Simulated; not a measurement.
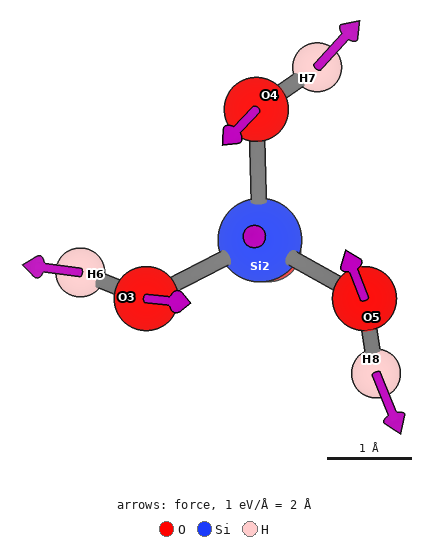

Starting geometry of SiH$_{3}$O$_{4}$ (charge −1) with the computed forces as purple arrows. Style: ball-and-stick. Shown face on.

The start comes from GFN2-xTB.

Method: RKS PBE0-D4/def2-TZVPD. Settings: force threshold 0.005 eV/Å; at most 150 steps.

> Is this structure relaxed? If not, where do the atoms go?

It isn't relaxed: the largest force vector, on an O atom, is 0.54 eV/Å. The final displacements have little in common with the starting forces (cosine between the two patterns 0.07). The largest moves after the best rigid fit, 0.25 Å, are those of H atoms. By element the largest moves are H 0.25 Å, O 0.24 Å, Si 0.14 Å. Near-neighbour distances that change, for instance: O–Si 1.542 → 1.558 Å, H–O 0.951 → 0.959 Å. Bond angles that change, for instance: Si–O–H 109.6° → 107.0°, Si–O–H 109.5° → 107.0°. Among other motions, groups turn about O–Si by about 35°, O–Si by about 35°, O–Si by about 35°. Over 9 accepted moves (10 points after the start) the energy falls by 0.090 eV. Largest force component: 0.46 eV/Å at the start, 0.0013 eV/Å at the end. The line search rejected the trial step at point 2 of the run, counted from 0. The run took about 24 s of wall time on a shared GPU.
